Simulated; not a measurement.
# Calculations on TiSiN$_{2}$H$_{8}$ClF

### Relaxation

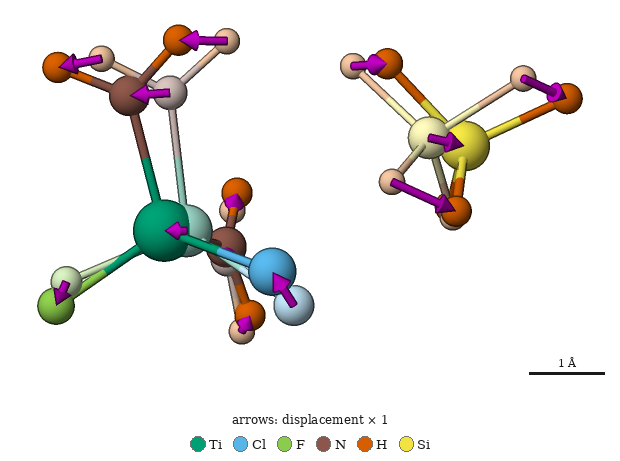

This is a relaxation of TiSiN₂H₈ClF. The starting structure is drawn faded, the final one solid; purple arrows show the displacements, at their true length. The two geometries are superimposed by the best rigid fit.

Style: ball-and-stick. Shown at a tilt.

The run was meant to prepare an end point of a later path (reaction) calculation, from a guessed geometry; whether the relaxed structure still is that end point isn't judged here.

Theory: RKS PBE/def2-SVP. (no spin polarisation; force threshold 0.03 eV/Å; at most 50 steps)

**Which element moves most?**

Hydrogen: up to 0.97 Å, against 0.56 Å for chlorine.

**Describe the change and its energy.**

After 16 geometry steps the energy has fallen by 4.17 kcal/mol. Largest force component: 0.96 eV/Å at the start, 0.029 eV/Å at the end. The largest move after the best rigid fit is that of an H atom, 0.97 Å. By element the largest moves are H 0.97 Å, Cl 0.56 Å, N 0.55 Å, Si 0.52 Å, F 0.35 Å, Ti 0.32 Å. Near-neighbour distances that change, for instance: H–Ti 2.822 → 3.914 Å, Cl–Ti 2.338 → 2.235 Å, H–Si 1.476 → 1.500 Å, F–Ti 1.752 → 1.760 Å. Bond angles that change, for instance: F–Ti–N 105.5° → 110.3°, Cl–Ti–N 115.1° → 111.2°, N–Ti–N 109.2° → 105.5°. The run took 35 s on 4 threads of Intel(R) Xeon(R) Platinum 8488C (Sapphire Rapids), with other jobs on the host, peak memory 0.26 GiB.

Limits of the set-up: the start holds two separate molecules, 2.6 Å apart at their closest, whose relative position is a soft coordinate and is computed without a dispersion correction.

### Relaxation

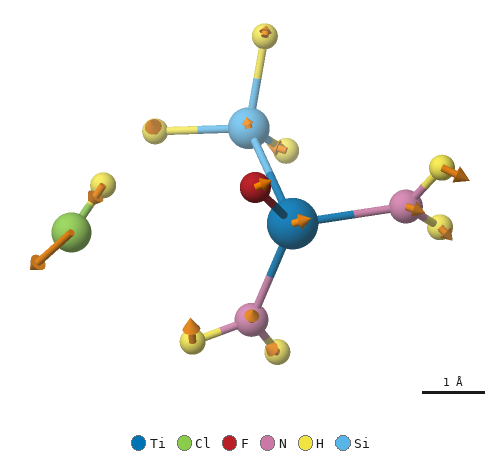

This is a relaxation of TiSiN₂H₈ClF. The starting structure is drawn; orange arrows show the displacements, 2 times their true length. The two geometries are superimposed by the best rigid fit.

The picture is a ball-and-stick view, seen at a tilt.

The run was meant to prepare an end point of a later path (reaction) calculation, from a guessed geometry; whether the relaxed structure still is that end point isn't judged here.

Method: RKS PBE/def2-SVP.

Input
```yaml
crystal:
  periodic: [false, false, false]
  atoms:
    - { symbol: Ti, position_ang: [-0.514245, 0.353627, -0.293056] }
    - { symbol: Cl, position_ang: [0.235204, -1.615588, 2.592417] }
    - { symbol: F, position_ang: [0.858997, 1.058754, 0.547296] }
    - { symbol: "N", position_ang: [-1.217167, 1.418882, -1.660699] }
    - { symbol: H, position_ang: [-1.966156, 1.154532, -2.314048] }
    - { symbol: H, position_ang: [-0.994917, 2.415486, -1.789843] }
    - { symbol: "N", position_ang: [-0.6516, -1.485006, -0.614935] }
    - { symbol: H, position_ang: [-1.301807, -1.95582, -1.259582] }
    - { symbol: H, position_ang: [-0.169863, -2.179049, -0.021886] }
    - { symbol: Si, position_ang: [-2.544439, 0.503699, 1.135069] }
    - { symbol: H, position_ang: [-3.797152, 0.04426, 0.416351] }
    - { symbol: H, position_ang: [-2.494807, -0.428514, 2.358169] }
    - { symbol: H, position_ang: [-2.901918, 1.842546, 1.74816] }
    - { symbol: H, position_ang: [-1.02443, -1.127808, 2.581188] }
basis:
  gaussian: { orbitals: def2-SVP }
hamiltonian:
  xc: pbe
relax:
  f_tol: 0.03
  max_steps: 50
output:
  orbitals: {}
```

Launched with:
```bash
dft run input.yaml --threads 4 --pin off --max-ram 5120MiB --backend cpu --events-out ev --progress --plain --runs-dir out
```

**Which element moves most?**

Chlorine: up to 0.62 Å, against 0.25 Å for hydrogen.

**Describe the change and its energy.**

Cl2 moves most after the best rigid fit: 0.62 Å. By element the largest moves are Cl 0.62 Å, H 0.25 Å, N 0.17 Å, Ti 0.16 Å, F 0.15 Å, Si 0.09 Å. Some distances before and after: Ti1–Cl2 3.573 → 4.111 Å, Ti1–Si10 2.487 → 2.588 Å, Cl2–H14 1.351 → 1.319 Å, Ti1–N7 1.872 → 1.864 Å. Among the angles between lasting bonds that change: F3–Ti1–N7 122.3° → 117.5°, N4–Ti1–Si10 94.5° → 99.0°, F3–Ti1–Si10 109.8° → 107.0°. The energy falls by 0.076 eV in 11 accepted moves (12 points after the start). The largest force component goes from 0.64 to 0.029 eV/Å. The line search rejected the trial step at point 3 of the run, counted from 0. Cost: 24 s on 4 threads of Intel(R) Xeon(R) Platinum 8488C (Sapphire Rapids), on a shared host, peak memory 0.26 GiB.

### Path

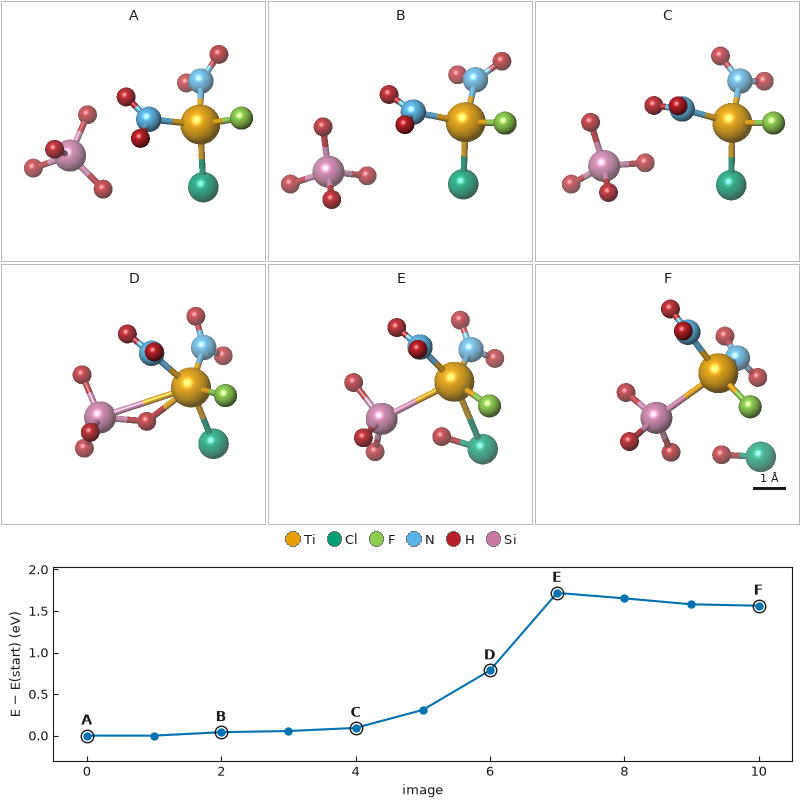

A nudged-elastic-band calculation for TiSiN₂H₈ClF, made up at the start of TiN2H4ClF and SiH4. Images are numbered from 0 (start) to 10 (end). Frames A to F are images 0, 2, 4, 6, 7, 10. The picture is a ball-and-stick view, seen from a free direction.

Theory: RKS PBE/def2-SVP. Run with 9 movable images; climbing image; force threshold 0.05 eV/Å; iteration limit 60; starting path through a guess of the saddle point.

**What happens along the path, and what is the barrier?**

Breaking: H–Si (1.50 → 2.82 Å), Cl–Ti (2.24 → 4.11 Å). Forming: Cl–H (3.20 → 1.32 Å), Si–Ti (4.42 → 2.59 Å). Forward barrier 1.72 eV, backward barrier 0.15 eV, with image 7 at the top; the reaction energy is +1.56 eV. The band is converged. At the top, the vibrational analysis gives one imaginary mode (115i cm⁻¹), as a transition state must have.

Limits of the set-up: the start holds two separate molecules, 2.8 Å apart at their closest, whose relative position is a soft coordinate and is computed without a dispersion correction.
